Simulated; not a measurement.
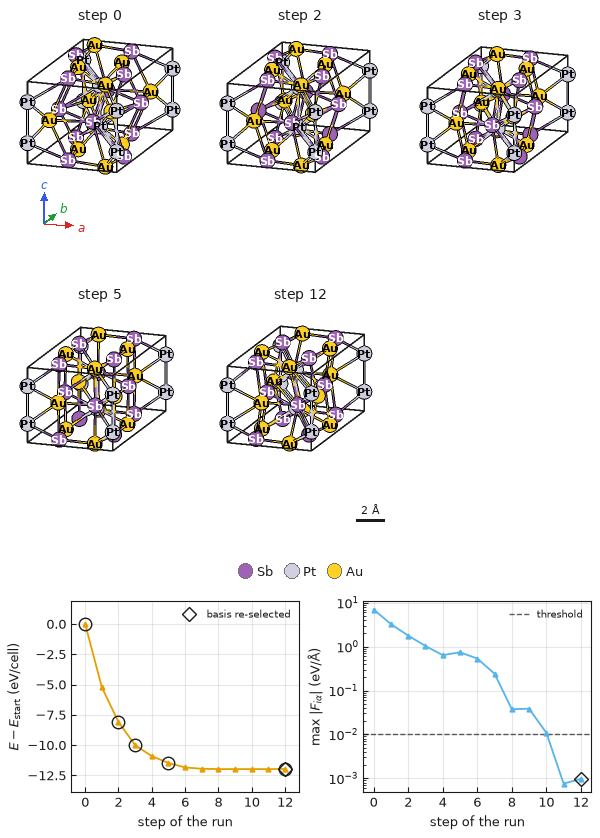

Frames of a relaxation of solid Sb$_{2}$PtAu$_{2}$ (built on the K2ZnO2-72 type type), marked on the history of the run. Style: ball-and-stick. Shown: the conventional cell (2 times the calculation's cell), slightly off an axis. Lengths and directions refer to the drawn axes.

Level of theory: DFT, PBEsol, plane waves, PAW.

The input:
```yaml
crystal:
  lattice:
    - [-3.41995771, 5.97071643, 3.07923031]
    - [3.41995771, -5.97071643, 3.07923031]
    - [3.41995771, 5.97071643, -3.07923031]
  atoms:
    - { symbol: Sb, position: [0.34776206, 0.8638437, 0.21160576] }
    - { symbol: Sb, position: [0.65223794, 0.1361563, 0.78839424] }
    - { symbol: Sb, position: [0.84776206, 0.6361563, 0.48391836] }
    - { symbol: Sb, position: [0.15223794, 0.3638437, 0.51608164] }
    - { symbol: Pt, position: [0.75, 0.75, 0.0] }
    - { symbol: Pt, position: [0.25, 0.25, 0.0] }
    - { symbol: Au, position: [0.40429614, 0.31383776, 0.7181339] }
    - { symbol: Au, position: [0.59570386, 0.68616224, 0.2818661] }
    - { symbol: Au, position: [0.09570386, 0.81383776, 0.90954162] }
    - { symbol: Au, position: [0.90429614, 0.18616224, 0.09045838] }
kpoints:
  mp_grid: { grid: [6, 6, 6] }
hamiltonian:
  xc: pbesol
scf:
  occupations: { method: fermi_dirac, width: 0.03 }
relax:
  f_tol: 0.01
  cell: {}
  max_steps: 120
```

Run as
```bash
dft run input.yaml --threads 4 --pin off --max-ram 4608MiB --backend cpu --events-out ev --progress --plain --runs-dir out
```

### What happens along the run?

The energy falls by 11.963 eV per cell of the calculation in 11 accepted moves (12 points after the start). The largest force component goes from 7 to 0.00097 eV/Å. The pressure goes from 11.89 to −0.01 GPa. The SCF was repeated once at an unchanged geometry on a basis and grid sized afresh for the cell, which shifted the energy by 11.9 meV per cell of the calculation at most. The largest moves relative to the cell, 0.97 Å, are those of Au7, Au8, Au9 and Au10. Au9 goes roughly along −a. By element the largest moves are Au 0.97 Å, Sb 0.74 Å. Pt stays in place. The drawn cell changes as follows: a 6.840 → 6.442 Å (−5.8 %), b 11.941 → 11.307 Å (−5.3 %), c 6.158 → 5.740 Å (−6.8 %); the volume changes by −16.9 %. Some distances before and after: Sb1–Pt5 3.445 → 2.711 Å, Pt5–Au10 2.302 → 2.886 Å, Sb1–Au7 3.151 → 2.709 Å, Sb1–Au10 3.379 → 2.941 Å. Bond angles that change, for instance: Au8–Sb4–Au9 108.0° → 78.7°, Au7–Pt6–Au9 112.8° → 83.9°, Au7–Sb4–Au10 151.2° → 179.2°. The space group stays Ibam (No. 72). The run took 3.9 min on 4 threads of Arm Neoverse V1, with other jobs on the host, peak memory 1.4 GiB. From step 0 to 2: Au atoms move most (0.38 Å), volume −5.8 %, energy −8.087 eV per cell of the calculation. From step 2 to 3: Au atoms move most (0.19 Å), volume −7.9 %, energy −1.913 eV per cell of the calculation. From step 3 to 5: Sb atoms move most (0.37 Å), volume −4.0 %, energy −1.468 eV per cell of the calculation. From step 5 to 12: Au atoms move most (0.32 Å), volume −0.2 %, energy −0.495 eV per cell of the calculation.

```tsv
step	E − E(0), meV/atom	largest force component, eV/Å	pressure, GPa	volume, Å³/atom	note
0	0.00	6.9982	11.89	25.151	
1	-522.02	3.2530	-2.50	25.594	
2	-808.70	1.7821	-3.09	23.682	
3	-999.96	1.0340	0.09	21.820	
4	-1090.37	0.6383	1.83	21.171	
5	-1146.74	0.7424	2.64	20.953	
6	-1183.61	0.5348	0.68	21.051	
7	-1194.68	0.2413	-0.23	21.038	
8	-1197.34	0.0376	0.12	20.859	
9	-1197.38	0.0384	0.17	20.879	
10	-1197.44	0.0109	-0.15	20.930	
11	-1197.46	0.0008	0.00	20.906	
12	-1196.27	0.0010	-0.01	20.906	same geometry, new basis
```
